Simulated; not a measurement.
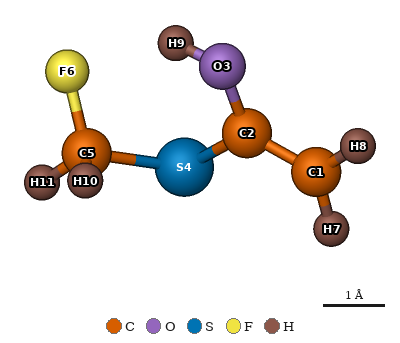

This is the input geometry for a relaxation of C3H5FOS. A ball-and-stick model, seen at a tilt.

The start comes from PBE-D4/def2-SVP.

These are results of RKS PBE0-D4/def2-TZVP, not measurements.

The input:
```yaml
crystal:
  periodic: [false, false, false]
  atoms:
    - {symbol: C, position_ang: [-2.002321, -0.186975, 0.779329]}
    - {symbol: C, position_ang: [-0.688374, 0.069160, 0.602733]}
    - {symbol: O, position_ang: [-0.143495, 1.295224, 0.805881]}
    - {symbol: S, position_ang: [0.438531, -1.248731, 0.139406]}
    - {symbol: C, position_ang: [1.468443, -0.340806, -1.043758]}
    - {symbol: F, position_ang: [2.293877, 0.592501, -0.401896]}
    - {symbol: H, position_ang: [-2.420939, -1.165720, 0.517033]}
    - {symbol: H, position_ang: [-2.658415, 0.593917, 1.190065]}
    - {symbol: H, position_ang: [0.833893, 1.225364, 0.766299]}
    - {symbol: H, position_ang: [0.840311, 0.202259, -1.780028]}
    - {symbol: H, position_ang: [2.103791, -1.093193, -1.554365]}
basis:
  gaussian: {orbitals: def2-TZVP}
hamiltonian: {xc: pbe0, dispersion: d4}
relax: {f_tol: 0.005, max_steps: 150}
```

Run as
```bash
dft run in.yaml --threads 4 --pin off --events-out ev --progress --plain --max-ram 10444MiB
```

**Where does the relaxation end?**

H9 moves most after the best rigid fit: 0.14 Å. Largest moves by element: H 0.14 Å, F 0.11 Å, S 0.09 Å, C 0.05 Å, O 0.05 Å. Among the contacts that change: C2–S4 1.795 → 1.765 Å, S4–C5 1.812 → 1.787 Å, C1–C2 1.350 → 1.329 Å, C5–H10 1.110 → 1.091 Å. The energy falls by 0.075 eV in 8 geometry steps. The largest force component goes from 0.78 to 0.0049 eV/Å.

Step by step:

```tsv
step	E − E(0), eV	largest force component, eV/Å
0	0.0000	0.7792
1	-0.0606	0.3812
2	-0.0703	0.2245
3	-0.0733	0.0601
4	-0.0741	0.0493
5	-0.0745	0.0355
6	-0.0745	0.0230
7	-0.0747	0.0172
8	-0.0747	0.0049
```

The structure at the end:

```xyz
11

C    -1.9661   -0.1884    0.7397
C    -0.6699    0.0769    0.6135
O    -0.1655    1.3090    0.8449
S     0.4801   -1.1975    0.2015
C     1.4425   -0.3566   -1.0480
F     2.3340    0.5540   -0.4989
H    -2.3547   -1.1579    0.4680
H    -2.6418    0.5693    1.1157
H     0.7962    1.2669    0.8953
H     0.7937    0.1872   -1.7355
H     2.0167   -1.1198   -1.5755
```

The end point in the same view:

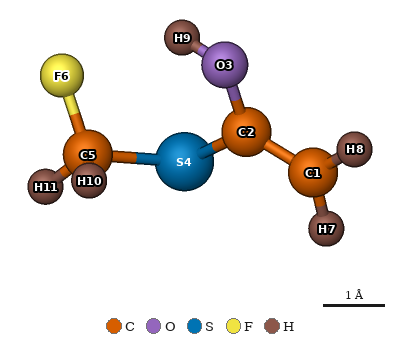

Run time: the PBE0-D4/def2-TZVP relaxation behind this (11 atoms in its input) took 26 s of wall time on 4 threads of Intel Xeon Platinum 8488C. The host was shared, so the time is rough. The program was a development build.
